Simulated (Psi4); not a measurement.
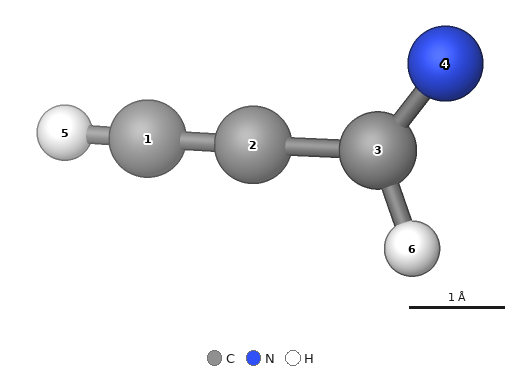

Figure 1. The structure (ball-and-stick view, seen at a tilt; atoms are numbered from 1 in the order of the input).

# Run report: C₃H₂N, excited-state calculation

System: C₃H₂N, multiplicity 2, SMILES C#CC=[N].
Method: TDA (KMLYP)/6-31G*, UKS, sfX2C (Psi4 1.11).

A bond length was changed on purpose from its optimised value.

The input (c3h2n.in)
```python
memory 1600 MB

molecule geom {
  0 2
  C      1.108449    -0.595026    -1.045931
  C      0.290499    -0.158166    -0.284491
  C     -0.673511     0.342984     0.635579
  N     -1.392541    -0.283276     1.406039
  H      1.746480    -0.949390    -1.646080
  H     -0.724971     1.446054     0.601519
  units angstrom
}

set basis 6-31G*
set reference uks
set scf_type cd
set save_jk true
set relativistic x2c

from psi4.driver.procrouting.response.scf_response import tdscf_excitations
energy_value, wavefunction = energy("kmlyp", return_wfn=True)
states = tdscf_excitations(wavefunction, states=4, tda=True)
print_variables()
```

Machine: 1 thread of Intel Xeon (Granite Rapids), 16 GiB of memory available, shared host.

Launch command:
```bash
psi4 -n 1 c3h2n.in c3h2n.out
```

The program's output
```
Psi4 1.11 release

Relativistic analytic gradients are not implemented yet, re-routing to finite differences.

   => Loading Basis Set <=

    Name: 6-31G*
    Role: ORBITAL
    Keyword: BASIS

         ---------------------------------------------------------
                                   SCF
                              UKS Reference
                        1 Threads,   1525 MiB Core
         ---------------------------------------------------------

  ==> Geometry <==

    Molecular point group: c1
    Full point group: C1

    Geometry (in Angstrom), charge = 0, multiplicity = 2:

       Center              X                  Y                   Z               Mass
    ------------   -----------------  -----------------  -----------------  -----------------
         C            1.296171949979    -0.433763290658    -1.243898513255    12.000000000000
         C            0.478221949979     0.003096709342    -0.482458513255    12.000000000000
         C           -0.485788050021     0.504246709342     0.437611486745    12.000000000000
         N           -1.204818050021    -0.122013290658     1.208071486745    14.003074004430
         H            1.934202949979    -0.788127290658    -1.844047513255     1.007825032230
         H           -0.537248050021     1.607316709342     0.403551486745     1.007825032230

  Running in c1 symmetry.

  Rotational constants: A =      2.49574  B =      0.16891  C =      0.15820 [cm^-1]
  Rotational constants: A =  74820.39778  B =   5063.67954  C =   4742.75327 [MHz]
  Nuclear repulsion =   84.184202311169187

  Charge       = 0
  Multiplicity = 2
  Electrons    = 27
  Nalpha       = 14
  Nbeta        = 13

  ==> Algorithm <==

  SCF Algorithm Type is CD.
  DIIS enabled.
  MOM disabled.
  Fractional occupation disabled.
  Guess Type is SAD.
  Energy threshold   = 1.00e-06
  Density threshold  = 1.00e-06
  Integral threshold = 1.00e-12

  ==> Primary Basis <==

  Basis Set: 6-31G*
    Blend: 6-31G*
    Number of shells: 28
    Number of basis functions: 64
    Number of Cartesian functions: 64
    Spherical Harmonics?: false
    Max angular momentum: 2

  ==> DFT Potential <==

   => LibXC <=

    Version 7.1.2

   => Composite Functional: KMLYP <=

    KMLYP Hyb-GGA Exchange-Correlation Functional

    Deriv               =              1
    GGA                 =           TRUE
    Meta                =          FALSE

    Exchange Hybrid     =           TRUE
    MP2 Hybrid          =          FALSE

   => Exchange Functionals <=

    0.4430   Slater exchange

   => Exact (HF) Exchange <=

    0.5570               HF

   => Correlation Functionals <=

    0.5520   Vosko, Wilk & Nusair (VWN5_RPA)
    0.4480   Lee, Yang & Parr

   => LibXC Density Thresholds  <==

    XC_HYB_GGA_XC_KMLYP:  1.00E-15

   => Molecular Quadrature <=

    Radial Scheme          =       TREUTLER
    Pruning Scheme         =           NONE
    Nuclear Scheme         =       TREUTLER

    Blocking Scheme        =         OCTREE
    BS radius alpha        =              1
    Pruning alpha          =              1
    Radial Points          =             75
    Spherical Points       =            302
    Total Points           =         127991
    Total Blocks           =           1031
    Max Points             =            256
    Max Functions          =             63
    Weights Tolerance      =       1.00E-15

   => Loading Basis Set <=

    Name: (6-31G* AUX)
    Role: DECON
    Keyword: BASIS_RELATIVISTIC

  ==> Integral Setup <==

  ==> CDJK: Cholesky-decomposed J/K Matrices <==

    J tasked:                     Yes
    K tasked:                     Yes
    wK tasked:                     No
    Integrals threads:              1
    Memory [MiB]:                 935
    Algorithm:                   Core
    Integral Cache:              NONE
    Schwarz Cutoff:             1E-12
    Cholesky tolerance:      1.00E-04
    No. Cholesky vectors:         261

  Cached 100.0% of DFT collocation blocks in 0.204 [GiB].

 OEINTS: Using relativistic (X2C) overlap, kinetic, and potential integrals.
         ------------------------------------------------------------
         Spin-Free X2C Integrals at the One-Electron Level (SFX2C-1e)
         ------------------------------------------------------------

  ==> X2C Options <==

    Computational Basis: 6-31G*
    X2C Basis: (6-31G* AUX)
    The X2C Hamiltonian will be computed in the X2C Basis

    Comparing only 64 out of 120 elements of H_Dirac

    The 1-norm of |H_X2C - H_Dirac| is: 25.086099099117

    WARNING: The X2C and Dirac Hamiltonians have substatially different eigenvalues!
             This is probably caused by the recontraction of the basis set.

  Minimum eigenvalue in the overlap matrix is 4.0871269354E-04.
  Reciprocal condition number of the overlap matrix is 6.3413785143E-05.
    Using symmetric orthogonalization.

  ==> Pre-Iterations <==

  SCF Guess: Superposition of Atomic Densities via on-the-fly atomic UHF (no occupation information).

   -------------------------
    Irrep   Nso     Nmo
   -------------------------
     A         64      64
   -------------------------
    Total      64      64
   -------------------------

  ==> Iterations <==

                        Total Energy        Delta E     RMS |[F,P]|

   @UKS iter SAD:  -168.95660711179880   -1.68957e+02   0.00000e+00
   @UKS iter   1:  -169.69810896611185   -7.41502e-01   6.33199e-03 DIIS/ADIIS
   @UKS iter   2:  -169.75301133942614   -5.49024e-02   4.76638e-03 DIIS/ADIIS
   @UKS iter   3:  -169.79212025486515   -3.91089e-02   1.52317e-03 DIIS/ADIIS
   @UKS iter   4:  -169.79674690749590   -4.62665e-03   4.57040e-04 DIIS/ADIIS
   @UKS iter   5:  -169.79744373680080   -6.96829e-04   2.34306e-04 DIIS/ADIIS
   @UKS iter   6:  -169.79764954370185   -2.05807e-04   1.00167e-04 DIIS/ADIIS
   @UKS iter   7:  -169.79776173554595   -1.12192e-04   6.40184e-05 DIIS
   @UKS iter   8:  -169.79783874300091   -7.70075e-05   4.31188e-05 DIIS
   @UKS iter   9:  -169.79789597087063   -5.72279e-05   1.98049e-05 DIIS
   @UKS iter  10:  -169.79790813298177   -1.21621e-05   9.01561e-06 DIIS
   @UKS iter  11:  -169.79790997718007   -1.84420e-06   4.78216e-06 DIIS
   @UKS iter  12:  -169.79791048837038   -5.11190e-07   2.19090e-06 DIIS
   @UKS iter  13:  -169.79791059921337   -1.10843e-07   8.63936e-07 DIIS
  Energy and wave function converged.

  ==> Post-Iterations <==

   Electrons on quadrature grid:
      Nalpha   =   13.9999983722 ; deviation = -1.628e-06
      Nbeta    =   12.9999977882 ; deviation = -2.212e-06
      Ntotal   =   26.9999961604 ; deviation = -3.840e-06

   @Spin Contamination Metric:   2.956328345E-02
   @S^2 Expected:                7.500000000E-01
   @S^2 Observed:                7.795632834E-01
   @S   Expected:                5.000000000E-01
   @S   Observed:                5.000000000E-01

    Orbital Energies [Eh]
    ---------------------

    Alpha Occupied:

       1A    -14.910480     2A    -10.705224     3A    -10.666711
       4A    -10.651455     5A     -1.120344     6A     -0.934320
       7A     -0.796957     8A     -0.688987     9A     -0.635333
      10A     -0.518050    11A     -0.484840    12A     -0.387761
      13A     -0.382052    14A     -0.374425

    Alpha Virtual:

      15A     -0.014166    16A      0.070543    17A      0.170353
      18A      0.172868    19A      0.190837    20A      0.346141
      21A      0.369385    22A      0.478366    23A      0.537305
      24A      0.565334    25A      0.591593    26A      0.652642
      27A      0.675744    28A      0.731744    29A      0.782139
      30A      0.803922    31A      0.828061    32A      0.842325
      33A      0.846938    34A      0.903417    35A      0.925769
      36A      1.038046    37A      1.130765    38A      1.361010
      39A      1.372381    40A      1.413420    41A      1.529913
      42A      1.612003    43A      1.641390    44A      1.643381
      45A      1.713953    46A      1.776356    47A      1.870475
      48A      1.939619    49A      2.003308    50A      2.041432
      51A      2.081114    52A      2.238305    53A      2.350281
      54A      2.535507    55A      2.543976    56A      2.789482
      57A      2.896244    58A      2.905745    59A      3.122499
      60A      3.563322    61A      3.812857    62A      4.198017
      63A      4.479383    64A      4.902160

    Beta Occupied:

       1A    -14.884429     2A    -10.709699     3A    -10.662713
       4A    -10.652889     5A     -1.070808     6A     -0.927222
       7A     -0.779011     8A     -0.683783     9A     -0.597673
      10A     -0.478914    11A     -0.474281    12A     -0.382032
      13A     -0.363996

    Beta Virtual:

      14A     -0.041918    15A     -0.000566    16A      0.076760
      17A      0.173746    18A      0.175011    19A      0.192789
      20A      0.356872    21A      0.380037    22A      0.477606
      23A      0.551253    24A      0.561121    25A      0.598109
      26A      0.647664    27A      0.689032    28A      0.756961
      29A      0.785186    30A      0.813531    31A      0.839450
      32A      0.870316    33A      0.878172    34A      0.912404
      35A      0.949807    36A      1.041513    37A      1.138565
      38A      1.374395    39A      1.378631    40A      1.415878
      41A      1.535376    42A      1.613069    43A      1.646403
      44A      1.649524    45A      1.721993    46A      1.819393
      47A      1.919584    48A      1.972855    49A      2.009958
      50A      2.055098    51A      2.092368    52A      2.242919
      53A      2.354692    54A      2.543188    55A      2.561398
      56A      2.799654    57A      2.904827    58A      2.913183
      59A      3.130823    60A      3.566606    61A      3.843834
      62A      4.197240    63A      4.477417    64A      4.904922

    Final Occupation by Irrep:
              A
    DOCC [    13 ]
    SOCC [     1 ]
    NA   [    14 ]
    NB   [    13 ]

  @UKS Final Energy:  -169.79791059921337

   => Energetics <=

    Nuclear Repulsion Energy =             84.1842023111691873
    One-Electron Energy =                -394.5499128957101789
    Two-Electron Energy =                 151.3273200620708394
    DFT Exchange-Correlation Energy =     -10.7595200767432200
    Empirical Dispersion Energy =           0.0000000000000000
    VV10 Nonlocal Energy =                  0.0000000000000000
    Total Energy =                       -169.7979105992133668

  UHF NO Occupations:
  HONO-2 :   12  A 1.9987989
  HONO-1 :   13  A 1.9886313
  HONO-0 :   14  A 1.0000000
  LUNO+0 :   15  A 0.0113687
  LUNO+1 :   16  A 0.0012011
  LUNO+2 :   17  A 0.0009122
  LUNO+3 :   18  A 0.0007789

Computation Completed

Properties will be evaluated at   0.000000,   0.000000,   0.000000 [a0]

Properties computed using the SCF density matrix

 Multipole Moments:

 ------------------------------------------------------------------------------------
     Multipole            Electronic (a.u.)      Nuclear  (a.u.)        Total (a.u.)
 ------------------------------------------------------------------------------------

 L = 1.  Multiply by 2.5417464519 to convert [e a0] to [Debye]
 Dipole X            :         -0.6774135            1.3131020            0.6356885
 Dipole Y            :         -0.3348283            0.7683195            0.4334911
 Dipole Z            :          0.6882309           -1.3539299           -0.6656990
 Magnitude           :                                                    1.0174328

 ------------------------------------------------------------------------------------

	total time  =          3 seconds =       0.05 minutes

******************************************************************************************
**********                               WARNING                                **********
**********       The names of excited state variables changed between 1.5       **********
**********     and 1.6. For a quick solution, remove the symmetry specifier     **********
**********   from the variable name. For full details, see 'Notes on Psivars'   **********
**********                        in the documentation.                         **********
******************************************************************************************

         ---------------------------------------------------------
                         TDSCF excitation energies
         ---------------------------------------------------------

  ==> Options <==

     Residual threshold  : 1.0000e-04
     Initial guess       : denominators
     Reference           : UHF
     Solver type         : TDA (Davidson)

  ==> Requested Excitations <==

      4 singlet states with A symmetry

  ==> Seeking the lowest 4 singlet states with A symmetry

                         Generalized Davidson Solver

  ==> Options <==

    Max number of iterations        = 60
    Eigenvector tolerance           = 1.0000e-04
    Max number of expansion vectors = 800

  => Iterations <=
                           Max[D[value]]     Max[|R|]   # vectors
  DavidsonSolver iter   1:   1.93263e-01  1.15318e-01     16
  DavidsonSolver iter   2:   1.90525e-02  2.22568e-02     20
  DavidsonSolver iter   3:   3.95269e-04  5.38055e-03     24
  DavidsonSolver iter   4:   4.37888e-05  2.43074e-03     28
  DavidsonSolver iter   5:   7.11640e-06  6.60427e-04     32
  DavidsonSolver iter   6:   3.96896e-07  1.43023e-04     36
  DavidsonSolver iter   7:   1.73537e-08  7.19036e-05     38      Converged

******************************************************************************************
**********                               WARNING                                **********
**********  Length-gauge rotatory strengths are **NOT** gauge-origin invariant  **********
******************************************************************************************

                                    Excitation Energy         Total Energy        Oscillator Strength             Rotatory Strength
     #   Sym: GS->ES (Trans)        au              eV              au          au (length)    au (velocity)    au (length)    au (velocity)
    ---- -------------------- --------------- --------------- --------------- --------------- --------------- --------------- ---------------
     1        A->A (1 A)       0.13558         3.68924        -169.66233       0.0001          0.0000          0.0005         -0.0002
     2        A->A (1 A)       0.15709         4.27458        -169.64082       0.0001          0.0000         -0.0000         -0.0000
     3        A->A (1 A)       0.16259         4.42430        -169.63532       0.0034          0.0001         -0.0001         -0.0001
     4        A->A (1 A)       0.17701         4.81676        -169.62090       0.0000          0.0000          0.0005          0.0001

Contributing excitations
Only contributions with abs(coeff) > 1.00e-01 will be printed:

Excited State    1 (1 A):   0.13558 au   336.07 nm f = 0.0001
Alpha orbitals:
  Sums of squares: Xssq =  5.871417e-02
     12a (a) ->  15a (a)   -0.159587 ( 2.547%)
     13a (a) ->  15a (a)   -0.167129 ( 2.793%)
Beta orbitals:
  Sums of squares: Xssq =  9.412858e-01
     11a (b) ->  14a (b)    0.474635 (22.528%)
     13a (b) ->  14a (b)   -0.839433 (70.465%)

Excited State    2 (1 A):   0.15709 au   290.05 nm f = 0.0001
Alpha orbitals:
  Sums of squares: Xssq =  5.056393e-01
     11a (a) ->  15a (a)   -0.122972 ( 1.512%)
     11a (a) ->  18a (a)   -0.136380 ( 1.860%)
     14a (a) ->  15a (a)    0.672538 (45.231%)
Beta orbitals:
  Sums of squares: Xssq =  4.943607e-01
     11a (b) ->  17a (b)   -0.108754 ( 1.183%)
     11a (b) ->  18a (b)    0.100789 ( 1.016%)
     13a (b) ->  15a (b)   -0.663766 (44.059%)

Excited State    3 (1 A):   0.16259 au   280.23 nm f = 0.0034
Alpha orbitals:
  Sums of squares: Xssq =  5.709517e-03
Beta orbitals:
  Sums of squares: Xssq =  9.942905e-01
     10a (b) ->  14a (b)    0.869519 (75.606%)
     10a (b) ->  16a (b)    0.105785 ( 1.119%)
     12a (b) ->  14a (b)   -0.455160 (20.717%)

Excited State    4 (1 A):   0.17701 au   257.40 nm f = 0.0000
Alpha orbitals:
  Sums of squares: Xssq =  9.404348e-01
     12a (a) ->  15a (a)    0.636844 (40.557%)
     12a (a) ->  18a (a)    0.147225 ( 2.168%)
     13a (a) ->  15a (a)    0.692026 (47.890%)
     13a (a) ->  18a (a)    0.152434 ( 2.324%)
Beta orbitals:
  Sums of squares: Xssq =  5.956517e-02
     13a (b) ->  14a (b)   -0.222757 ( 4.962%)

******************************************************************************************
**********                               WARNING                                **********
**********       The names of excited state variables changed between 1.5       **********
**********     and 1.6. For a quick solution, remove the symmetry specifier     **********
**********   from the variable name. For full details, see 'Notes on Psivars'   **********
**********                        in the documentation.                         **********
******************************************************************************************

  Variable Map:
  ----------------------------------------------------------------------------
  "CURRENT ENERGY"              =>    -169.797910599213
  "CURRENT REFERENCE ENERGY"    =>    -169.797910599213
  "DD SOLVATION ENERGY"         =>       0.000000000000
  "DFT FUNCTIONAL TOTAL ENERGY" =>    -169.797910599213
  "DFT TOTAL ENERGY"            =>    -169.797910599213
  "DFT VV10 ENERGY"             =>       0.000000000000
  "DFT XC ENERGY"               =>     -10.759520076743
  "GRID ELECTRONS ALPHA"        =>      13.999998372175
  "GRID ELECTRONS BETA"         =>      12.999997788203
  "GRID ELECTRONS TOTAL"        =>      26.999996160378
  "NUCLEAR REPULSION ENERGY"    =>      84.184202311169
  "ONE-ELECTRON ENERGY"         =>    -394.549912895710
  "PCM POLARIZATION ENERGY"     =>       0.000000000000
  "PE ENERGY"                   =>       0.000000000000
  "SCF ITERATION ENERGY"        =>    -169.797910599213
  "SCF ITERATIONS"              =>      13.000000000000
  "SCF TOTAL ENERGY"            =>    -169.797910599213
  "TWO-ELECTRON ENERGY"         =>     151.327320062071
  "XC GRID RADIAL POINTS"       =>      75.000000000000
  "XC GRID SPHERICAL POINTS"    =>     302.000000000000
  "XC GRID TOTAL POINTS"        =>  127991.000000000000

  Array Variable Map:
  ----------------------------------------------------------------------------
  "CURRENT DIPOLE"              =>       0.635688484834 ... -0.665698973733 1 by 3
  "SCF DIPOLE"                  =>       0.635688484834 ... -0.665698973733 1 by 3
  "SCF TOTAL ENERGIES"          =>    -168.956607111799 ... -169.797910599213 1 by 14

    Psi4 run time: 0:00:11.41
```

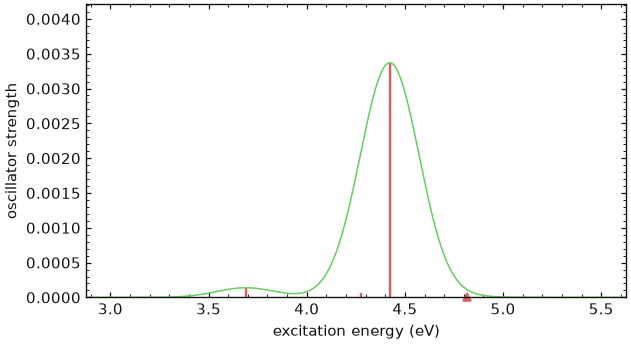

Figure 2. Computed excitations as sticks (degenerate states added up, dark ones marked on the axis), with a Gaussian envelope of 0.35 eV full width at half maximum, scaled to the tallest. Of the 4 states the lowest lies at 3.69 eV (f = 0.000); the strongest line is at 4.42 eV, or 280 nm (f = 0.003).

Summary

| quantity | value |
| --- | --- |
| outcome | converged |
| total energy | −169.797911 hartree |
| basis functions | 64 |
| ⟨S²⟩ | 0.780 |
| dipole moment | 2.59 D |
| lowest excitation | 3.69 eV |
| wall time | 12 s |
| peak memory | 0.43 GiB |
